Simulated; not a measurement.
**Ligand exchange: NaCl + C4H11N → NaNH2 + C4H9Cl**

Gas-phase species: NaCl, singlet; C4H11N (isobutylamine) `CC(C)CN`, singlet; NaNH2 `[NH2][Na]`, singlet; C4H9Cl `CC(C)CCl`, singlet. The partners trade Cl for NH2: Na–Cl and C–NH2 bonds give way to Na–NH2 and C–Cl.

Shapes, held fixed at every level: PBE0-D4/def2-TZVP. Flexible molecules stand in one conformer, not always the lowest. Programs: an electronic-structure code. The zero-point and thermal change to 298 K, harmonic and unscaled (PBE0-D4/def2-TZVP), is -10.7 kJ/mol.

```
              level                    kind  ΔH(298 K) (kJ/mol)  less CCSD(T)/def2-TZVPP
        HF/def2-SVP            Hartree–Fock              +253.4                    +59.8
   SPW92/def2-TZVPP                     LDA              +187.5                     -6.1
B3LYP-D4/def2-TZVPP           global hybrid              +191.9                     -1.7
BHLYP-D4/def2-TZVPP           global hybrid              +207.9                    +14.3
 wB97M-V/def2-TZVPP  range-separated hybrid              +195.3                     +1.7
       MP2/def2-SVP     perturbation theory              +215.4                    +21.8
     MP2/def2-TZVPP     perturbation theory              +189.7                     -3.9
 CCSD(T)/def2-TZVPP   coupled cluster or CI              +193.6                      0.0
```

The highest level, CCSD(T)/def2-TZVPP, gives ΔH(298 K) = +193.6 kJ/mol; the levels span +187.5 to +253.4. The column of differences is taken from that level and isn't an error. No measured value is set beside it here. Outer-core shells of Na are correlated, in sets that cover them unevenly. Sets without diffuse functions underbind ionic bonds of s-block metals.

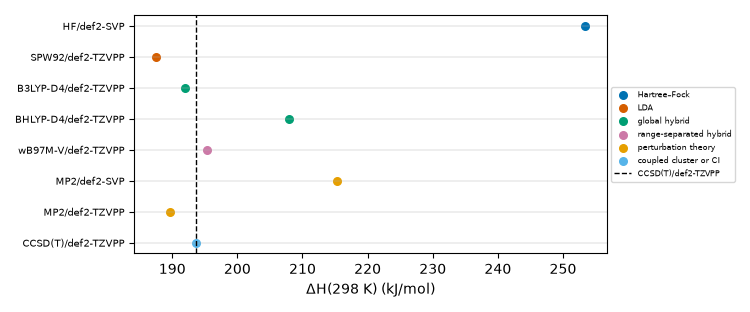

The values of the table, level by level.

Run times: 28 timed runs behind this (inputs of 2 to 16 atoms) took 0.15 s to 16 min of wall time each (median 3 s), on 2 to 4 threads of Intel Xeon at 2.7 GHz (where recorded). Of these: BHLYP-D4/def2-TZVPP single point (4 runs), 0.45 to 5.5 s each; CCSD(T)/def2-SVP single point (4 runs), 0.15 to 11 s each; wB97M-V/def2-TZVPP single point (4 runs), 2 to 16 s each; CCSD(T)/def2-TZVPP single point (4 runs), 0.55 s to 16 min each. This isn't a like-for-like benchmark. Some hosts were shared, so the times are rough. The program was a development build.
